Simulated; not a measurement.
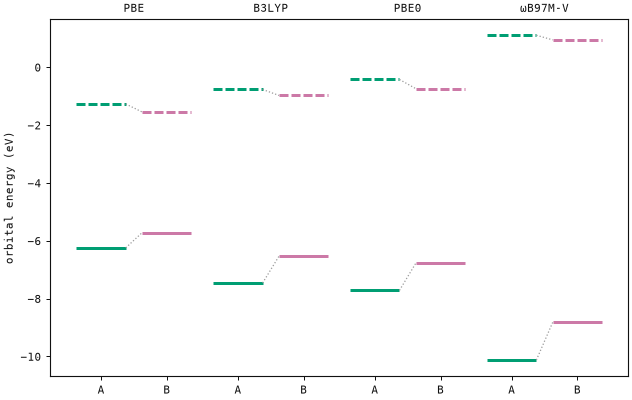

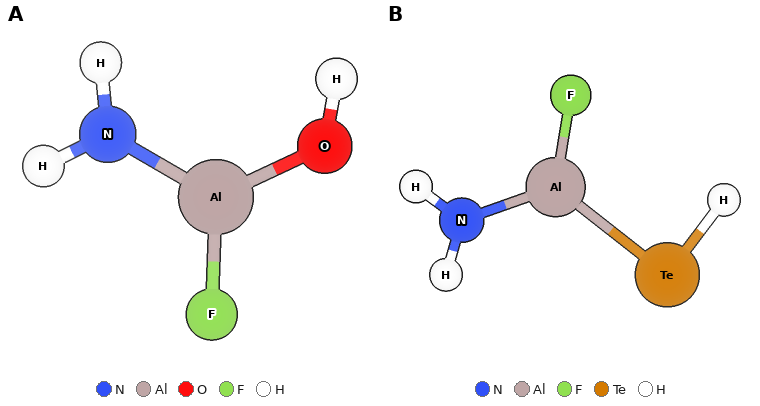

One change: A, AlNH₃OF (SMILES [NH2][Al]([OH])[F]), becomes B, AlNH₃TeF (SMILES [NH2][Al]([F])[TeH]). OH on Al is replaced by TeH. HOMO (solid) and LUMO (dashed) computed in def2-TZVPP at PBE0-D4/def2-TZVP geometries, both minima by their frequencies, gas phase. Empty levels above zero depend strongly on the basis.

Question: What does the change do to HOMO and LUMO?

Answer: PBE: the HOMO rises by 0.53 eV, the LUMO falls by 0.28 eV, and the separation goes from 4.98 to 4.17 eV. B3LYP: the HOMO rises by 0.93 eV, the LUMO falls by 0.21 eV, and the separation goes from 6.69 to 5.55 eV. PBE0: the HOMO rises by 0.95 eV, the LUMO falls by 0.32 eV, and the separation goes from 7.29 to 6.03 eV. ωB97M-V: the HOMO rises by 1.31 eV, the LUMO falls by 0.16 eV, and the separation goes from 11.23 to 9.76 eV.

Question: Do the functionals agree on the effect?

Answer: They agree on the direction for both levels; the HOMO shift lies between 0.53 and 1.31 eV and the LUMO shift between −0.32 and −0.16 eV, while the separations themselves differ by up to 6.3 eV between functionals.

Known limits of this run: core potentials past krypton; spin-orbit coupling is left out, and with Te it can shift these values.
